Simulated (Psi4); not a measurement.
**CH₄MgO: geometry relaxation (part 1 of 3)**

- system: CH₄MgO
- method: PBE/def2-SVP, RKS, dispersion D4 (Psi4 1.11)

The run did not end well. The geometry comes from this level: GFN2-xTB, rattled.

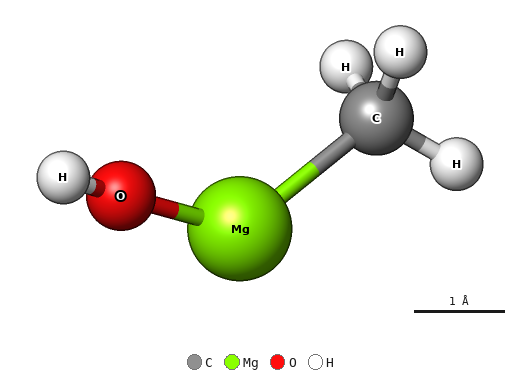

Figure 1. The structure as given in the input (ball-and-stick view, seen at a tilt). Sticks mark near contacts.

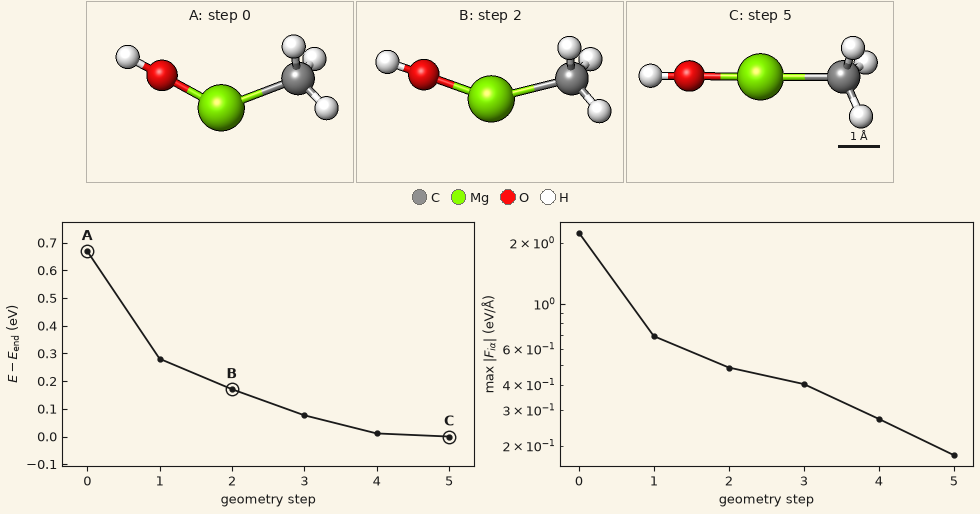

Figure 2. Frames of the relaxation (ball-and-stick view, seen at a tilt) above the curves, on which the letters mark them (steps are counted from 0).

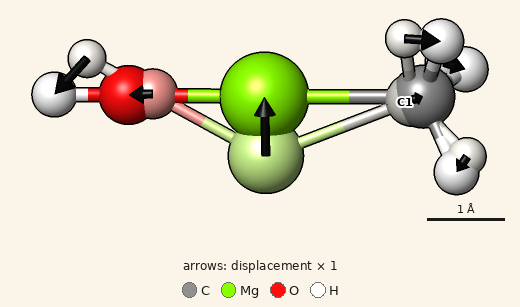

Figure 3. Start (faint) and end (solid) with the displacements as black arrows, at true length (ball-and-stick view, seen at a tilt). The two geometries are laid on each other by the best rigid fit. The relaxation stopped without meeting its thresholds, so the last structure isn't shown to be converged. The energy falls by 0.669 eV in 5 geometry steps. Largest force component: 2.2 eV/Å at the start, 0.18 eV/Å at the end. The largest move after the best rigid fit is that of Mg2, 0.78 Å. By element the largest moves are Mg 0.78 Å, H 0.65 Å, O 0.32 Å, C 0.15 Å. Distances before and after: Mg2–O3 1.680 → 1.789 Å, C1–H4 1.032 → 1.109 Å, C1–H5 1.076 → 1.111 Å, O3–H7 0.975 → 0.963 Å. Among the angles that change: C1–Mg2–O3 130.3° → 179.4°, Mg2–O3–H7 168.9° → 171.3°. (Atoms are counted from 1 in the order of the input.)

The input that produced these results follows, with the program's output.

## Input (job.dat)
```
memory 3300 mb

molecule m {
  0 1
  C     -0.985395     0.628894    -0.384854
  Mg     0.898241    -0.252793    -0.580423
  O      1.777356    -1.189657     0.502814
  H     -1.733773    -0.073961    -0.487912
  H     -1.188541     1.435553    -1.067321
  H     -1.080750     1.010508     0.671166
  H      2.332454    -1.567406     1.210013
  symmetry c1
}

set basis def2-SVP
set scf_type df
set geom_maxiter 60
set max_force_g_convergence 0.0005

e, wfn = opt("pbe-d4", return_wfn=True)
print_variables()
```

Command:
```bash
psi4 job.dat job.out -n 2
```

## The program's output
```
Psi4 1.11 release

gradient() will perform analytic gradient computation.

   => Loading Basis Set <=

    Name: DEF2-SVP
    Role: ORBITAL
    Keyword: BASIS

   => PBE-D4(BJ,EEQ)ATM: Empirical Dispersion <=

        a1 =       0.385750
        a2 =       4.806885
       alp =      16.000000
        s6 =       1.000000
        s8 =       0.959481
        s9 =       1.000000
        ga =       3.000000
        gc =       2.000000
        wf =       6.000000

         ---------------------------------------------------------
                                   SCF
                              RKS Reference
                        2 Threads,   3147 MiB Core
         ---------------------------------------------------------

  ==> Geometry <==

    Molecular point group: c1
    Full point group: C1

    Geometry (in Angstrom), charge = 0, multiplicity = 1:

       Center              X                  Y                   Z               Mass
    ------------   -----------------  -----------------  -----------------  -----------------
         C           -1.636417402362     0.927655268587    -0.203305594113    12.000000000000
         MG           0.247218597638     0.045968268587    -0.398874594113    23.985041697000
         O            1.126333597638    -0.890895731413     0.684362405887    15.994914619570
         H           -2.384795402362     0.224800268587    -0.306363594113     1.007825032230
         H           -1.839563402362     1.734314268587    -0.885772594113     1.007825032230
         H           -1.731772402362     1.309269268587     0.852714405887     1.007825032230
         H            1.681431597638    -1.268644731413     1.391561405887     1.007825032230

  Running in c1 symmetry.

  Rotational constants: A =      1.38374  B =      0.16356  C =      0.15009 [cm^-1]
  Rotational constants: A =  41483.34468  B =   4903.43472  C =   4499.56391 [MHz]
  Nuclear repulsion =   83.864114220558250

  Charge       = 0
  Multiplicity = 1
  Electrons    = 30
  Nalpha       = 15
  Nbeta        = 15

  ==> Algorithm <==

  SCF Algorithm Type is DF.
  DIIS enabled.
  MOM disabled.
  Fractional occupation disabled.
  Guess Type is SAD.
  Energy threshold   = 1.00e-08
  Density threshold  = 1.00e-08
  Integral threshold = 1.00e-12

  ==> Primary Basis <==

  Basis Set: DEF2-SVP
    Blend: DEF2-SVP
    Number of shells: 32
    Number of basis functions: 66
    Number of Cartesian functions: 69
    Spherical Harmonics?: true
    Max angular momentum: 2

  ==> DFT Potential <==

   => LibXC <=

    Version 7.1.2

   => Composite Functional: PBE-D4BJEEQATM <=

    PBE GGA Exchange-Correlation Functional

    Deriv               =              1
    GGA                 =           TRUE
    Meta                =          FALSE

    Exchange Hybrid     =          FALSE
    MP2 Hybrid          =          FALSE

   => Exchange Functionals <=

    1.0000     XC_GGA_X_PBE

   => Correlation Functionals <=

    1.0000     XC_GGA_C_PBE

   => LibXC Density Thresholds  <==

    XC_GGA_C_PBE:  1.00E-12
    XC_GGA_X_PBE:  1.00E-15

   => Molecular Quadrature <=

    Radial Scheme          =       TREUTLER
    Pruning Scheme         =           NONE
    Nuclear Scheme         =       TREUTLER

    Blocking Scheme        =         OCTREE
    BS radius alpha        =              1
    Pruning alpha          =              1
    Radial Points          =             75
    Spherical Points       =            302
    Total Points           =         152702
    Total Blocks           =           1205
    Max Points             =            256
    Max Functions          =             65
    Weights Tolerance      =       1.00E-15

   => Loading Basis Set <=

    Name: (DEF2-SVP AUX)
    Role: JKFIT
    Keyword: DF_BASIS_SCF

  ==> Integral Setup <==

  DFHelper Memory: AOs need 0.013 GiB; user supplied 2.080 GiB.
  SCF_SUBTYPE=INCORE selected. In-core MEM_DF algorithm will be used.
  Using in-core AOs.

  ==> MemDFJK: Density-Fitted J/K Matrices <==

    J tasked:                   Yes
    K tasked:                    No
    wK tasked:                   No
    Memory [MiB]:              2129
    Algorithm:                 Core
    Schwarz Cutoff:           1E-12
    Mask sparsity (%):       1.6529
    Fitting Condition:        1E-10

   => Auxiliary Basis Set <=

  Basis Set: (DEF2-SVP AUX)
    Blend: DEF2-UNIVERSAL-JKFIT
    Number of shells: 108
    Number of basis functions: 336
    Number of Cartesian functions: 399
    Spherical Harmonics?: true
    Max angular momentum: 4

  Cached 100.0% of DFT collocation blocks in 0.225 [GiB].

  Minimum eigenvalue in the overlap matrix is 1.1459380956E-02.
  Reciprocal condition number of the overlap matrix is 2.0883588359E-03.
    Using symmetric orthogonalization.

  ==> Pre-Iterations <==

  SCF Guess: Superposition of Atomic Densities via on-the-fly atomic UHF (no occupation information).

   -------------------------
    Irrep   Nso     Nmo
   -------------------------
     A         66      66
   -------------------------
    Total      66      66
   -------------------------

  ==> Iterations <==

                           Total Energy        Delta E     RMS |[F,P]|

   @DF-RKS iter SAD:  -314.69588311185453   -3.14696e+02   0.00000e+00
   @DF-RKS iter   1:  -314.65560635461571    4.02768e-02   1.88497e-02 DIIS/ADIIS
   @DF-RKS iter   2:  -310.20330539680918    4.45230e+00   3.93846e-02 DIIS/ADIIS
   @DF-RKS iter   3:  -315.16814057462955   -4.96484e+00   9.06382e-03 DIIS/ADIIS
   @DF-RKS iter   4:  -315.29027311521958   -1.22133e-01   6.89712e-03 DIIS/ADIIS
   @DF-RKS iter   5:  -315.39840732948056   -1.08134e-01   6.95958e-04 DIIS/ADIIS
   @DF-RKS iter   6:  -315.39978141862525   -1.37409e-03   2.08306e-04 DIIS/ADIIS
   @DF-RKS iter   7:  -315.39987495481824   -9.35362e-05   4.00933e-05 DIIS
   @DF-RKS iter   8:  -315.39988017411935   -5.21930e-06   8.00186e-06 DIIS
   @DF-RKS iter   9:  -315.39988035806834   -1.83949e-07   1.38698e-06 DIIS
   @DF-RKS iter  10:  -315.39988036186332   -3.79498e-09   2.43182e-07 DIIS
   @DF-RKS iter  11:  -315.39988036201709   -1.53761e-10   4.35702e-08 DIIS
   @DF-RKS iter  12:  -315.39988036202237   -5.28644e-12   6.08135e-09 DIIS
  Energy and wave function converged.

  ==> Post-Iterations <==

   Electrons on quadrature grid:
      Ntotal   =   29.9999816596 ; deviation = -1.834e-05

    Orbital Energies [Eh]
    ---------------------

    Doubly Occupied:

       1A    -46.201290     2A    -18.695354     3A     -9.846336
       4A     -2.916865     5A     -1.712449     6A     -1.711926
       7A     -1.706794     8A     -0.805466     9A     -0.575610
      10A     -0.391923    11A     -0.326050    12A     -0.315875
      13A     -0.222856    14A     -0.222054    15A     -0.208919

    Virtual:

      16A     -0.074128    17A     -0.001161    18A      0.026294
      19A      0.044378    20A      0.097574    21A      0.109652
      22A      0.123916    23A      0.134262    24A      0.154912
      25A      0.178257    26A      0.190300    27A      0.214226
      28A      0.243729    29A      0.278718    30A      0.287211
      31A      0.371757    32A      0.443306    33A      0.528528
      34A      0.558808    35A      0.573713    36A      0.647196
      37A      0.667832    38A      0.684469    39A      0.703801
      40A      0.873382    41A      1.037755    42A      1.063946
      43A      1.118793    44A      1.201676    45A      1.221440
      46A      1.409137    47A      1.492860    48A      1.500855
      49A      1.513208    50A      1.653221    51A      1.707784
      52A      1.739465    53A      1.892591    54A      1.961757
      55A      2.160086    56A      2.221902    57A      2.394549
      58A      2.442229    59A      2.597683    60A      2.601573
      61A      2.659450    62A      2.875167    63A      2.882269
      64A      2.890904    65A      2.980266    66A      3.609504

    Final Occupation by Irrep:
              A
    DOCC [    15 ]
    NA   [    15 ]
    NB   [    15 ]

  @DF-RKS Final Energy:  -315.39988036202237

   => Energetics <=

    Nuclear Repulsion Energy =             83.8641142205582497
    One-Electron Energy =                -604.1748922753730540
    Two-Electron Energy =                 236.6876510689830866
    DFT Exchange-Correlation Energy =     -31.7739658664172211
    Empirical Dispersion Energy =          -0.0027875097734153
    VV10 Nonlocal Energy =                  0.0000000000000000
    Total Energy =                       -315.3998803620223725

Computation Completed

Properties will be evaluated at   0.000000,   0.000000,   0.000000 [a0]

Properties computed using the SCF density matrix

 Multipole Moments:

 ------------------------------------------------------------------------------------
     Multipole            Electronic (a.u.)      Nuclear  (a.u.)        Total (a.u.)
 ------------------------------------------------------------------------------------

 L = 1.  Multiply by 2.5417464519 to convert [e a0] to [Debye]
 Dipole X            :          4.5672075           -3.9984943            0.5687132
 Dipole Y            :         -1.7578448            1.8710633            0.1132185
 Dipole Z            :         -1.6389276            0.9839996           -0.6549280
 Magnitude           :                                                    0.8747479

 ------------------------------------------------------------------------------------

	total time  =         25 seconds =       0.42 minutes

         ------------------------------------------------------------
                                   SCF GRAD
         ------------------------------------------------------------

  ==> Geometry <==

    Molecular point group: c1
    Full point group: C1

    Geometry (in Angstrom), charge = 0, multiplicity = 1:

       Center              X                  Y                   Z               Mass
    ------------   -----------------  -----------------  -----------------  -----------------
         C           -1.636417402362     0.927655268587    -0.203305594113    12.000000000000
         MG           0.247218597638     0.045968268587    -0.398874594113    23.985041697000
         O            1.126333597638    -0.890895731413     0.684362405887    15.994914619570
         H           -2.384795402362     0.224800268587    -0.306363594113     1.007825032230
         H           -1.839563402362     1.734314268587    -0.885772594113     1.007825032230
         H           -1.731772402362     1.309269268587     0.852714405887     1.007825032230
         H            1.681431597638    -1.268644731413     1.391561405887     1.007825032230

  Nuclear repulsion =   83.864114220558250

  ==> Basis Set <==

  Basis Set: DEF2-SVP
    Blend: DEF2-SVP
    Number of shells: 32
    Number of basis functions: 66
    Number of Cartesian functions: 69
    Spherical Harmonics?: true
    Max angular momentum: 2

  ==> DFJKGrad: Density-Fitted SCF Gradients <==

    Gradient:                    1
    J tasked:                  Yes
    K tasked:                   No
    wK tasked:                  No
    Integrals threads:           2
    Memory [MiB]:             2360
    Schwarz Cutoff:          1E-12
    Fitting Condition:       1E-10

   => Auxiliary Basis Set <=

  Basis Set: (DEF2-SVP AUX)
    Blend: DEF2-UNIVERSAL-JKFIT
    Number of shells: 108
    Number of basis functions: 336
    Number of Cartesian functions: 399
    Spherical Harmonics?: true
    Max angular momentum: 4

   => Molecular Quadrature <=

    Radial Scheme          =       TREUTLER
    Pruning Scheme         =           NONE
    Nuclear Scheme         =       TREUTLER

    Blocking Scheme        =         OCTREE
    BS radius alpha        =              1
    Pruning alpha          =              1
    Radial Points          =             75
    Spherical Points       =            302
    Total Points           =         152702
    Total Blocks           =           1205
    Max Points             =            256
    Max Functions          =             65
    Weights Tolerance      =       1.00E-15

  -Total Gradient:
     Atom            X                  Y                   Z
    ------   -----------------  -----------------  -----------------
       1       -0.039597238569    -0.031880417606    -0.019782510586
       2        0.033665613324    -0.027041713116     0.020852657280
       3       -0.042658127850     0.036567350026    -0.043354582459
       4        0.042693776551     0.043590285537     0.008836195613
       5        0.006023423630    -0.018336883581     0.012219683747
       6       -0.006037490657     0.001256325239     0.008948852560
       7        0.006001524031    -0.003912793975     0.011971663449

	total time  =          7 seconds =       0.12 minutes

    			-----------------------------------------

    			 OPTKING 3.0: for geometry optimizations

    			        with contributions from

    			-----------------------------------------

	                            ===> Fragment 1 <==

	 Z (Atomic Numbers)          Masses                          Geom
	       6.000000            12.000000         -3.09238072  1.75301440 -0.38419189
	      12.000000            23.985042          0.46717544  0.08686744 -0.75376374
	       8.000000            15.994915          2.12846203 -1.68354894  1.29325752
	       1.000000             1.007825         -4.50661018  0.42481094 -0.57894329
	       1.000000             1.007825         -3.47627102  3.27737898 -1.67386761
	       1.000000             1.007825         -3.27257555  2.47416034  1.61139669
	       1.000000             1.007825          3.17744522 -2.39739109  2.62966994

	 - Coordinate -           - BOHR/RAD -       - ANG/DEG -
	 R(1,2)           =         3.947540           2.088948
	 R(1,4)           =         1.949897           1.031841
	 R(1,5)           =         2.033303           1.075978
	 R(1,6)           =         2.129529           1.126898
	 R(2,3)           =         3.175617           1.680464
	 R(3,7)           =         1.842806           0.975171
	 B(1,2,3)         =         2.274020         130.291732
	 B(2,1,4)         =         1.936009         110.925139
	 B(2,1,5)         =         2.012290         115.295731
	 B(2,1,6)         =         1.882798         107.876358
	 B(2,3,7)         =         2.947466         168.877333
	 B(4,1,5)         =         1.886394         108.082403
	 B(4,1,6)         =         1.836818         105.241911
	 B(5,1,6)         =         1.901309         108.936957
	 D(1,2,3,7)       =        -1.395613         -79.962733
	 D(3,2,1,4)       =        -1.334329         -76.451429
	 D(3,2,1,5)       =         2.797788         160.301463
	 D(3,2,1,6)       =         0.668879          38.323956

	        --- Internal Coordinate Step in ANG or DEG, aJ/ANG or AJ/DEG ---
	-------------------------------------------------------------------------------
	           Coordinate      Previous         Force          Change          New
	           ----------      --------        ------          ------        ------
	               R(1,2)       2.08895        0.03412        0.01511       2.10406
	               R(1,4)       1.03184        0.50698        0.07260       1.10444
	               R(1,5)       1.07598        0.18668        0.03088       1.10685
	               R(1,6)       1.12690       -0.07686       -0.01486       1.11204
	               R(2,3)       1.68046        0.47342        0.07471       1.75518
	               R(3,7)       0.97517       -0.11273       -0.01324       0.96193
	             B(1,2,3)     130.29173        0.00256        7.05677     137.34850
	             B(2,1,4)     110.92514       -0.00022       -0.71180     110.21334
	             B(2,1,5)     115.29573        0.00038        1.48877     116.78450
	             B(2,1,6)     107.87636       -0.00052       -2.26167     105.61469
	             B(2,3,7)     168.87733        0.00023        0.93414     169.81147
[... cut ...]

gradient() will perform analytic gradient computation.

  ==> Geometry <==

    Molecular point group: c1
    Full point group: C1

    Geometry (in Angstrom), charge = 0, multiplicity = 1:
```

Timing: the Psi4 run behind this (7 atoms in its input) lasted 4 min of wall time on 2 threads of AMD EPYC (Zen 3). The host was shared with other jobs, which can slow a run.
